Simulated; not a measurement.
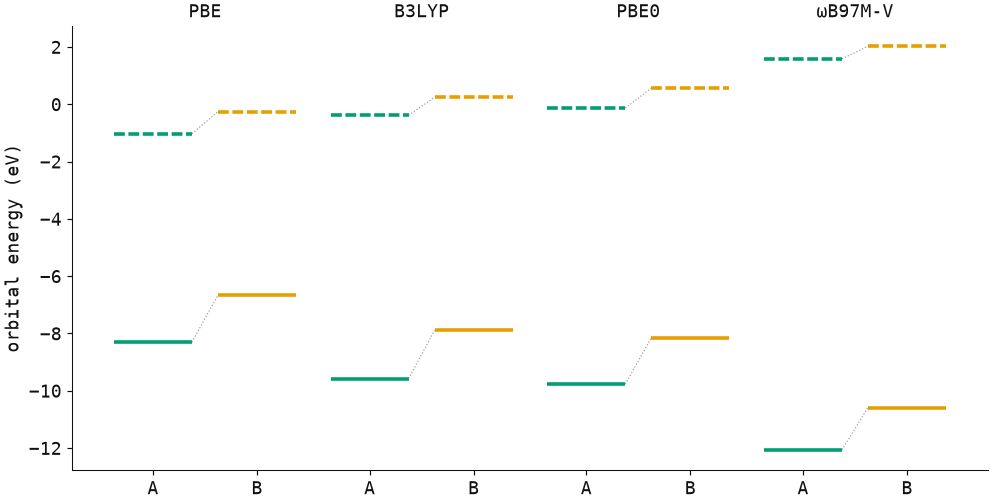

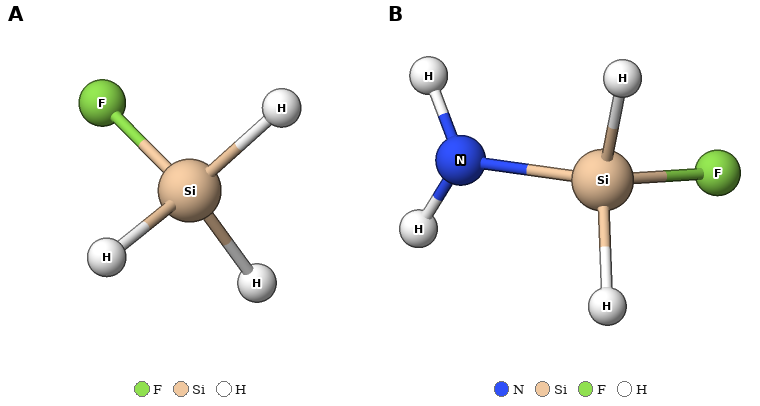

One change: A, SiH₃F (SMILES F[SiH3]), becomes B, SiNH₄F (SMILES N[SiH2]F). H on Si is replaced by NH₂. HOMO (solid) and LUMO (dashed) computed in def2-TZVPP at PBE0-D4/def2-TZVP geometries, both minima by their frequencies, gas phase. Empty levels above zero depend strongly on the basis.

> What does the change do to HOMO and LUMO?

PBE: the HOMO rises by 1.64 eV, the LUMO rises by 0.76 eV, and the separation goes from 7.28 to 6.40 eV. B3LYP: the HOMO rises by 1.69 eV, the LUMO rises by 0.63 eV, and the separation goes from 9.19 to 8.13 eV. PBE0: the HOMO rises by 1.62 eV, the LUMO rises by 0.70 eV, and the separation goes from 9.64 to 8.72 eV. ωB97M-V: the HOMO rises by 1.48 eV, the LUMO rises by 0.43 eV, and the separation goes from 13.65 to 12.61 eV.

> Do the functionals agree on the effect?

They agree on the direction for both levels; the HOMO shift lies between 1.48 and 1.69 eV and the LUMO shift between 0.43 and 0.76 eV, while the separations themselves differ by up to 6.4 eV between functionals.
